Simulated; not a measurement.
**Geometry relaxation of MoF6 (charge −1)**

The run: geometry relaxation of MoF6 (molybdenum hexafluoride), charge −1, multiplicity 2. Method and program: r2SCAN/def2-SVP, UKS, core potentials def2-SVP.

The geometry comes from this level: PBE0-D4/def2-TZVP. Figures and captions count atoms from 1; the log counts them from 0 in places.

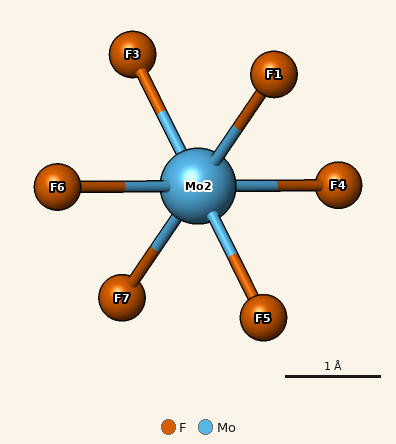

The structure as given in the input (ball-and-stick view, seen at a tilt; atoms are numbered from 1 in the order of the input). Sticks mark near contacts. Bond lengths as drawn: F–Mo 1.82 Å.

The input:
```yaml
crystal:
  periodic: [false, false, false]
  atoms:
    - {symbol: F, position_ang: [-0.925160, -0.042080, 1.563080]}
    - {symbol: Mo, position_ang: [0.000010, -0.000010, -0.000020]}
    - {symbol: F, position_ang: [1.418590, -0.786180, 0.818850]}
    - {symbol: F, position_ang: [-0.657190, -1.637440, -0.433480]}
    - {symbol: F, position_ang: [-1.418950, 0.786070, -0.818310]}
    - {symbol: F, position_ang: [0.657480, 1.637440, 0.432970]}
    - {symbol: F, position_ang: [0.925220, 0.042200, -1.563080]}
basis:
  gaussian: {orbitals: def2-SVP}
magnetization: {spin_polarized: true, initial_magnetization: 1}
relax: {}
hamiltonian: {xc: {name: r2SCAN}}
total_charge: -1
```

Launch command:
```bash
dft run in.yaml --threads 1 --pin off --max-ram 3480MiB --events-out events.jsonl --progress --plain --runs-dir runs
```

The program's output:
```
The last accepted step is kept in runs//last_step.txt (removed where the run ends without a failure and the disk answers)
Functional definition: r2SCAN
  name "r2SCAN"
  parameter k0 = 0.174
  parameter k1 = 0.065
  parameter a1 = 4.9479
  exchange = r2scan_x(k0 = k0, k1 = k1, a1 = a1)
  correlation = r2scan_c
1191 factors; their error is unknown
mean field evaluation 1: about -18143.3512 eV, gradient 3.6e1 eV
mean field evaluation 2: about -18097.6276 eV, gradient 1.2e2 eV
mean field evaluation 4: about -18147.7973 eV, gradient 6.8e0 eV
mean field evaluation 8: about -18147.9731 eV, gradient 2.0e-1 eV
mean field evaluation 16: about -18147.9083 eV, gradient 4.7e-2 eV
mean field evaluation 32: about -18147.9087 eV, gradient 8.2e-5 eV
mean field evaluation 64: about -18147.9115 eV, gradient 9.8e-2 eV
mean field evaluation 96: about -18147.9087 eV, gradient 2.1e-4 eV
mean field evaluation 128: about -18147.9037 eV, gradient 1.7e-2 eV
mean field evaluation 160: about -18147.8877 eV, gradient 1.9e0 eV
mean field -18147.90869836 eV, -666.9233435703 hartree, gradient 5.8e-6 eV, S^2 0.752697; 12 other end points of the search recorded, 0 dependent functions left out
the calculation of the forces begins
reference -18147.90873839 eV, -666.9233450413 hartree; 35, 34 occupied and 80, 81 virtual orbitals, 1191 factors
relax step   1: F+E_penalty+E_count = -18147.90869836 eV  Δ(F+E_penalty+E_count) = +0.000e0 eV  max|allowed force component| = 2.851e0 eV/Å  Δτ_max = 0.0000 Å  (691 SCF iters, accepted)
these checks for a lower state are left out or cut short: starts, cluster_reference, orbital_swaps, neighbouring_geometries, increment
1191 factors; their error is unknown
mean field -18148.46894806 eV, -666.9439323671 hartree, gradient 1.4e-6 eV, S^2 0.753541; 0 other end points of the search recorded, 0 dependent functions left out
the calculation of the forces begins
reference -18148.46898853 eV, -666.9439338545 hartree; 35, 34 occupied and 80, 81 virtual orbitals, 1191 factors
relax step   2: F+E_penalty+E_count = -18148.46894806 eV  Δ(F+E_penalty+E_count) = -5.602e-1 eV  max|allowed force component| = 3.348e-1 eV/Å  Δτ_max = 0.0732 Å  (55 SCF iters, accepted)
these checks for a lower state are left out or cut short: starts, cluster_reference, orbital_swaps, neighbouring_geometries, increment
1191 factors; their error is unknown
mean field evaluation 192: about -18148.5260 eV, gradient 3.2e-3 eV
mean field -18148.47580274 eV, -666.9441842720 hartree, gradient 8.6e-6 eV, S^2 0.753663; 0 other end points of the search recorded, 0 dependent functions left out
the calculation of the forces begins
reference -18148.47584327 eV, -666.9441857614 hartree; 35, 34 occupied and 80, 81 virtual orbitals, 1191 factors
relax step   3: F+E_penalty+E_count = -18148.47580274 eV  Δ(F+E_penalty+E_count) = -6.855e-3 eV  max|allowed force component| = 3.537e-2 eV/Å  Δτ_max = 0.0114 Å  (52 SCF iters, accepted)
these checks for a lower state are left out or cut short: starts, cluster_reference, orbital_swaps, neighbouring_geometries, increment
1191 factors; their error is unknown
mean field -18148.47586539 eV, -666.9441865744 hartree, gradient 3.0e-6 eV, S^2 0.753671; 0 other end points of the search recorded, 0 dependent functions left out
the calculation of the forces begins
reference -18148.47590593 eV, -666.9441880640 hartree; 35, 34 occupied and 80, 81 virtual orbitals, 1191 factors
relax step   4: F+E_penalty+E_count = -18148.47586539 eV  Δ(F+E_penalty+E_count) = -6.265e-5 eV  max|allowed force component| = 2.572e-3 eV/Å  Δτ_max = 0.0014 Å  (47 SCF iters, accepted)
1191 factors; their error is unknown
mean field evaluation 224: about -18148.5420 eV, gradient 1.7e-2 eV
mean field evaluation 256: about -18148.4375 eV, gradient 1.8e-1 eV
```

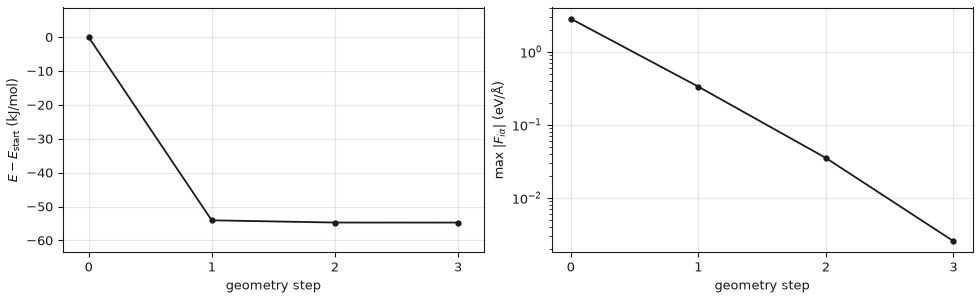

Progress of the relaxation, step by step (the first geometry is step 0 here and step 1 in the log).

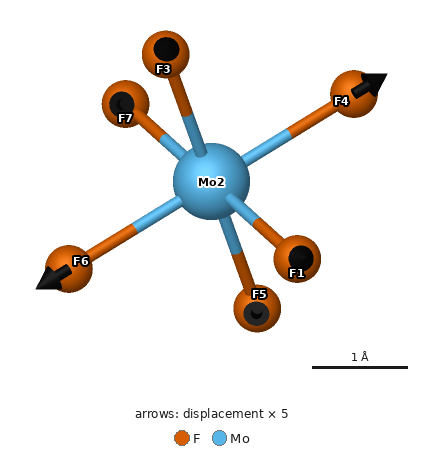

The starting structure with the displacements as black arrows, magnified 5 times (ball-and-stick view, seen at a tilt). The two geometries are laid on each other by the best rigid fit. The energy falls by 54.7 kJ/mol in 3 geometry steps. Largest force component: 2.9 eV/Å at the start, 0.0026 eV/Å at the end. The largest moves after the best rigid fit, 0.086 Å, are those of F4 and F6. Mo stays in place. Among the contacts that change: Mo2–F4 1.817 → 1.903 Å, F1–Mo2 1.817 → 1.880 Å. Among the angles that change: F1–Mo2–F5 90.0° → 92.6°, F1–Mo2–F3 90.0° → 87.4°. (Atoms are counted from 1 in the order of the input.)

```
mean field -18148.47586539 eV, -666.9441865744 hartree, gradient 3.0e-6 eV, S^2 0.753671; 7 other end points of the search recorded, 0 dependent functions left out
the calculation of the forces begins
reference -18148.47590593 eV, -666.9441880640 hartree; 35, 34 occupied and 80, 81 virtual orbitals, 1191 factors
Total energy: -18148.47590593 eV, -666.9441880640 hartree
Atom 0 at    -0.924212    -0.061837     1.636073 Å, force     0.000534     0.000450    -0.002572 eV/Å
Atom 1 at     0.000022    -0.000011     0.000009 Å, force    -0.000238     0.000094     0.000002 eV/Å
Atom 2 at     1.446262    -0.814275     0.883229 Å, force    -0.001344     0.001094    -0.002034 eV/Å
Atom 3 at    -0.688412    -1.714882    -0.453830 Å, force    -0.000984    -0.002469    -0.000530 eV/Å
Atom 4 at    -1.446349     0.814239    -0.883021 Å, force     0.001540    -0.001088     0.001838 eV/Å
Atom 5 at     0.688452     1.714926     0.453607 Å, force     0.000976     0.002412     0.000762 eV/Å
Atom 6 at     0.924237     0.061840    -1.636057 Å, force    -0.000484    -0.000492     0.002534 eV/Å
Dipole moment:     0.000063    -0.000030     0.000019 e Å
```

Trajectory as extended XYZ (Å, eV, eV/Å), 4 frames, from step=1 to step=4:
```
7
Properties=species:S:1:pos:R:3:forces:R:3 step=1 energy=-18147.90870
F    -0.9252   -0.0421    1.5631   -1.0692  -0.1681   2.2571
Mo    0.0000    0.0000    0.0000    0.0012  -0.0003   0.0008
F     1.4186   -0.7862    0.8188    1.8147  -1.0832   1.3408
F    -0.6572   -1.6374   -0.4335   -1.1449  -2.8508  -0.7544
F    -1.4189    0.7861   -0.8183   -1.8151   1.0836  -1.3413
F     0.6575    1.6374    0.4330    1.1441   2.8511   0.7541
F     0.9252    0.0422   -1.5631    1.0692   0.1678  -2.2571
7
Properties=species:S:1:pos:R:3:forces:R:3 step=2 energy=-18148.46895
F    -0.9213   -0.0617    1.6312   -0.1000  -0.0048   0.1694
Mo    0.0000    0.0000    0.0000   -0.0001   0.0000   0.0004
F     1.4417   -0.8119    0.8809    0.1537  -0.0851   0.0888
F    -0.6837   -1.7033   -0.4509   -0.1345  -0.3348  -0.0884
F    -1.4420    0.8118   -0.8804   -0.1532   0.0852  -0.0893
F     0.6839    1.7034    0.4505    0.1343   0.3348   0.0887
F     0.9213    0.0618   -1.6312    0.0998   0.0047  -0.1696
7
Properties=species:S:1:pos:R:3:forces:R:3 step=3 energy=-18148.47580
F    -0.9248   -0.0615    1.6356    0.0006  -0.0016   0.0052
Mo    0.0000    0.0000    0.0000   -0.0003   0.0001   0.0001
F     1.4466   -0.8142    0.8825    0.0017  -0.0019   0.0047
F    -0.6879   -1.7136   -0.4535   -0.0142  -0.0354  -0.0092
F    -1.4467    0.8142   -0.8822   -0.0014   0.0019  -0.0050
F     0.6880    1.7137    0.4532    0.0142   0.0353   0.0095
F     0.9248    0.0615   -1.6356   -0.0005   0.0016  -0.0052
7
Properties=species:S:1:pos:R:3:forces:R:3 step=4 energy=-18148.47587
F    -0.9242   -0.0618    1.6361    0.0005   0.0004  -0.0026
Mo    0.0000    0.0000    0.0000   -0.0002   0.0001   0.0000
F     1.4463   -0.8143    0.8832   -0.0013   0.0011  -0.0020
F    -0.6884   -1.7149   -0.4538   -0.0010  -0.0025  -0.0005
F    -1.4463    0.8142   -0.8830    0.0015  -0.0011   0.0018
F     0.6885    1.7149    0.4536    0.0010   0.0024   0.0008
F     0.9242    0.0618   -1.6361   -0.0005  -0.0005   0.0025
```

Key numbers:

| quantity | value |
| --- | --- |
| outcome | converged |
| total energy | −666.944188 hartree |
| basis functions | 115 |
| largest force | 0.003 eV/Å |
| ⟨S²⟩ | 0.754 |
| SCF solution under orbital rotations | stable |
| hardware | 1 thread of Intel Xeon (Sapphire Rapids), 64 GiB of memory available, shared host |
| wall time | 7 min |
| peak memory | 0.39 GiB |
